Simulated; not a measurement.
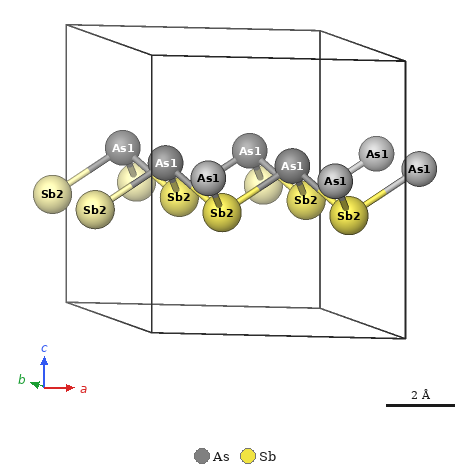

**Figure 1.** The structure as given in the input (ball-and-stick view of the 2 × 2 repeat of the cell, with the vacuum cut short, seen slightly off an axis; neighbours outside the cell are drawn fainter; atoms are numbered from 1 in the order of the input). Near neighbours in the crystal (not all of them lie inside the picture): As has 3 Sb at 2.57 Å; Sb has 3 As at 2.57 Å.

# Run report: SbAs, single-point calculation

- system: SbAs (slab, 2 atoms in the cell)
- method: DFT PBE+D3(BJ), scalar-relativistic, plane waves, PAW, no spin polarisation

Figures and captions count atoms from 1; the log counts them from 0 in places.

## The program's output
```
Engine: dft, x86_64-unknown-linux-gnu
Pseudopotentials: kind: paw
Pseudopotential: As, paw, valence charge 15, recommended cutoff 420 eV (normal), As.paw
Pseudopotential: Sb, paw, valence charge 15, recommended cutoff 420 eV (normal), Sb.paw
Functional definition: PBE
  parameter kappa = 0.804
  parameter beta = 0.06672455060314922
  exchange = pbe_x(kappa = kappa, mu = beta*pi^2/3)
  correlation = pbe_c(beta = beta)
Crystal: 2 atoms, lattice volume = 355.702 Å³
Basis set: ecut = 420 eV, 6945 PW (Γ), exchange–correlation on 54×54×384 points (8 copies of the dense FFT grid, shifted against one another)
Bands: 19, of which v1, the nominal top of the filled ones, is band 15 counted from 1 (14 counted from 0)
Symmetry: 6 space group operations
Space group: P3m1 (ITA 156), of the structure as read, at distance tolerance 7.1e-5 Å
k-points: 12 of 81 (time reversal used)
Non-local potential: As, projectors of the file, l = 0: 2, l = 1: 2, l = 2: 3, l = 3: 1
Non-local potential: Sb, projectors of the file, l = 0: 2, l = 1: 2, l = 2: 2, l = 3: 2
PAW form: soft (Blöchl's): semilocal exchange-correlation on the pseudo side does not see the compensation charge
PAW one-centre angular grid: As, 590 points (default); XC on 64 Gauss nodes
PAW one-centre angular grid: Sb, 590 points (default); XC on 64 Gauss nodes
Initial density: superposition of atomic densities (neutral atoms: chi_scale 0, normalization atom), corrected by the library's trained network
Initial wavefunctions: pseudopotential atomic-orbital guess
Functional: x = pbe(κ = 0.804, μ = 0.2195149727645171), c = pbe(β = 0.06672455060314922)
SCF iter   1: F=—  HF=-11340.721162 eV  |F-HF|=—  |Δ(HF+E_count)|=         —  Δρ=1.13e-3  dr2=3.48e-2  ethr=1.77e-3  ⟨swp⟩=13.0  Hψ=1822  notcnv=0
preconditioner: auto → none  [insulator: Δε(μ)=1.285 eV  Ē_g=9.090 eV  σ=0.020 eV  W_gap=1.00  n_scr=16 (ndim 8)  ℏωp=6.2 eV  f_vac=0.801  D(μ)=0.00/eV (n_scr^D=0)  ε∞_Penn≈1.5]
SCF iter   2: F=—  HF=-11340.744385 eV  |F-HF|=—  |Δ(HF+E_count)|=   2.32e-2  Δρ=2.29e-3  dr2=2.03e-1  ethr=1.16e-4  ⟨swp⟩=5.6  Hψ=673  notcnv=0
SCF iter   3: F=—  HF=-11340.716960 eV  |F-HF|=—  |Δ(HF+E_count)|=   2.74e-2  Δρ=3.53e-4  dr2=7.24e-4  ethr=1.16e-4  ⟨swp⟩=5.0  Hψ=630  notcnv=0
SCF iter   4: F=—  HF=-11340.717689 eV  |F-HF|=—  |Δ(HF+E_count)|=   7.30e-4  Δρ=2.41e-4  dr2=2.63e-4  ethr=2.41e-6  ⟨swp⟩=3.9  Hψ=519  notcnv=0
SCF iter   5: F=—  HF=-11340.717605 eV  |F-HF|=—  |Δ(HF+E_count)|=   8.49e-5  Δρ=7.56e-5  dr2=2.30e-5  ethr=8.78e-7  ⟨swp⟩=2.4  Hψ=404  notcnv=0
SCF iter   6: F=—  HF=-11340.717638 eV  |F-HF|=—  |Δ(HF+E_count)|=   3.33e-5  Δρ=2.68e-5  dr2=4.53e-6  ethr=7.67e-8  ⟨swp⟩=3.6  Hψ=562  notcnv=0
SCF iter   7: F=—  HF=-11340.717636 eV  |F-HF|=—  |Δ(HF+E_count)|=   1.48e-6  Δρ=1.03e-5  dr2=6.12e-7  ethr=1.51e-8  ⟨swp⟩=2.8  Hψ=444  notcnv=0
SCF iter   8: F=-11340.717636 eV  HF=-11340.717636 eV  |F-HF|=1.57e-9  |Δ(HF+E_count)|=   1.56e-7  Δρ=8.43e-7  dr2=4.84e-9  ethr=3.33e-10  ⟨swp⟩=11.4  Hψ=1361  notcnv=0
SCF 1 converged in 8 iterations: F = -11340.717636 eV  dr2 = 4.84e-9
  greatest PAW one-centre occupation: 0.999 electrons in one spin orbital (limit 2), on the As atom at site 0 (counted from 0), in its partial waves of l = 2
```

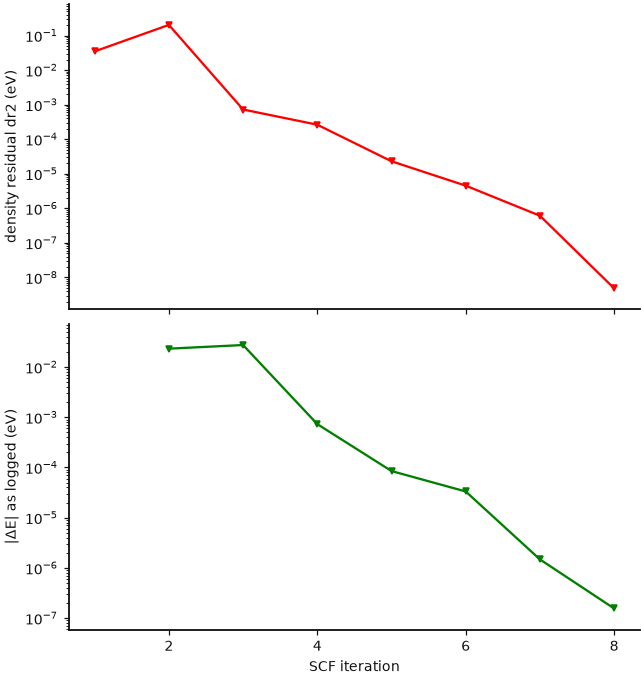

**Figure 2.** Convergence of the self-consistent field: density residual dr2 and size of the energy change against the SCF iteration. The residual comes down, with one marked jump up, by a factor of about 6, at step 2.

```
SCF converged after 8 iterations
Free energy (F): -11340.717636 eV
Harris-Foulkes:  -11340.717636 eV  (|F-HF|=1.57e-9)
Internal energy: -11340.717636 eV  (E = F + TS)
E sigma→0 (E₀):  -11340.717636 eV
Fermi energy:    -4.694455 eV
--- Per-component energies (eV) ---
  E_band       = -847.340551
  E_kinetic    = 311.724270
  E_local      = -42214.662797  (includes V_loc(G=0)·N_el)
  E_nonlocal   = -307.899945
  E_hartree    = 20900.776862
  E_xc         = -218.110588
  E_vxc        = -175.918238  (∫ρ·V_xc dr)
  E_paw        = -6410.399792  (= ΣΔE_a)
  E_vpaw       = -262.142373  (= ΣTr[D̂ρ^β])
  E_aug_tail   = 0.000006  (compensation charges beyond the density's cutoff)
  E_ewald      = 16598.307710
  E_disp       = -0.453362  (pairwise vdW)
  E_smearing   = -0.000000  (= −TS)
  E_closure    = -0.000000  (closes the sum)
  Σ components = -11340.717636   (vs F -11340.717636, Δ=0.00e0)
--- Forces (eV/Å), atoms counted from 1 ---
  atom   1  As    -0.00000000     0.00000000     2.48865252
  atom   2  Sb     0.00000000    -0.00000000    -2.48864266
  max |Σ_I F_I| component: 9.86e-6 eV/Å
--- 2D stress c σ (N/m, compression-positive) ---
        2.385461       0.000000       0.000000
       -0.000000       2.385461       0.000000
        0.000000       0.000000       0.000000
  P = ½ c Tr σ = 2.3855 N/m
--- Band table (eV; the first three rows and the last of 12) ---
  k-point 0: bands = ["-40.4359", "-40.4359", "-40.3828", "-40.3828", "-40.3602", "-33.9454", "-33.9454", "-33.8494", "-33.8494", "-33.8231", "-18.4938", "-11.6058", "-6.0366", "-6.0366", "-5.4321", "-4.0575", "-2.1569", "-2.1569", "-0.6461"]
  k-point 1: bands = ["-40.4358", "-40.4356", "-40.3828", "-40.3828", "-40.3600", "-33.9461", "-33.9431", "-33.8509", "-33.8497", "-33.8216", "-18.3424", "-11.6186", "-7.2222", "-6.3435", "-5.3773", "-3.2715", "-2.1984", "-1.7699", "-0.4718"]
  k-point 2: bands = ["-40.4356", "-40.4348", "-40.3828", "-40.3827", "-40.3596", "-33.9481", "-33.9371", "-33.8546", "-33.8507", "-33.8180", "-17.8981", "-11.8749", "-8.5322", "-6.9385", "-5.3739", "-3.7160", "-1.3144 (-1.3144°)", "-1.0969", "-0.0268"]
  k-point 11: bands = ["-40.4342", "-40.4337", "-40.3829", "-40.3825", "-40.3586", "-33.9439", "-33.9318", "-33.8588", "-33.8569", "-33.8098", "-15.7251", "-14.3332", "-9.9523", "-7.3125", "-6.9176", "-3.1523", "-0.9154", "-0.2343", "2.1517"]
  ° read free of the cell's end (the report's vacuum.weakly_bound_levels)
```

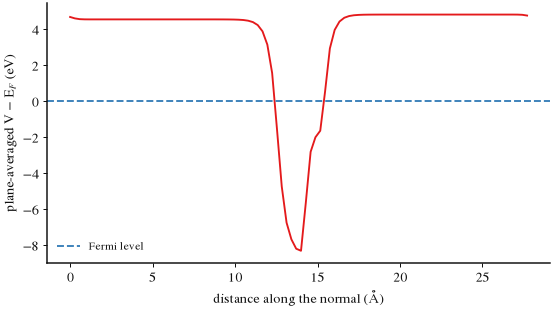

**Figure 3.** Plane average of the electrostatic potential energy of an electron across the cell, from the Fermi level. The vacuum level lies 4.83 eV above the Fermi level on the upper side and 4.56 eV on the lower.

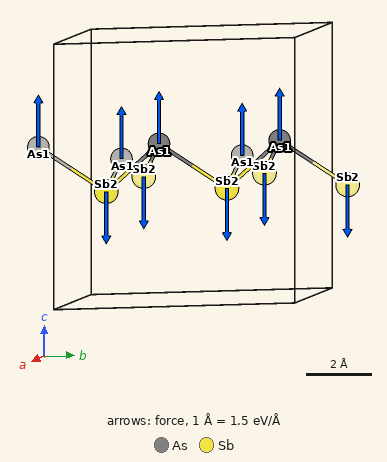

**Figure 4.** Forces on the atoms as blue arrows (ball-and-stick view of the 1 × 2 repeat of the cell, with the vacuum cut short, seen slightly off an axis; neighbours outside the cell are drawn fainter; atoms are numbered from 1 in the order of the input). The largest act on As1 (2.49 eV/Å); Sb2 (2.49 eV/Å). The geometry is not a stationary point of this energy.

This output came from the following input.

## The input
```yaml
crystal:
  lattice:
    - [3.83, 0.0, 0.0]
    - [-1.915, 3.3168772965, 0.0]
    - [0.0, 0.0, 28.0]
  atoms:
    - { symbol: As, position: [0.3333333333, 0.6666666667, 0.52325] }
    - { symbol: Sb, position: [0.6666666667, 0.3333333333, 0.47675] }
  periodic: [true, true, false]
basis:
  ecutwfc: 420
kpoints:
  mp_grid: { grid: [9, 9, 1] }
hamiltonian:
  xc: pbe
  dispersion: d3bj
scf:
  occupations: { method: gaussian, width: 0.02 }
output:
  forces: true
  stress: true
  eigenvalues: true
```

Launch command:
```bash
dft run input.yaml --threads 1 --pin off --max-ram 3072MiB --backend cpu --events-out ev --progress --plain --runs-dir out
```

## Summary

- outcome: converged
- electrons treated: 30
- free energy: −11340.7176 eV
- work function, top face: 4.83 eV
- work function, bottom face: 4.56 eV
- Fermi energy: −4.694 eV
- gap on the k-point mesh: 1.27 eV
- work function (upper face): 4.83 eV
- largest force (length of the vector): 2.489 eV/Å
- hardware: 1 thread of Intel Xeon @ 2.90GHz (Ice Lake), 16 GiB of memory available, shared host
- wall time: 6.5 s
- peak memory: 0.53 GiB
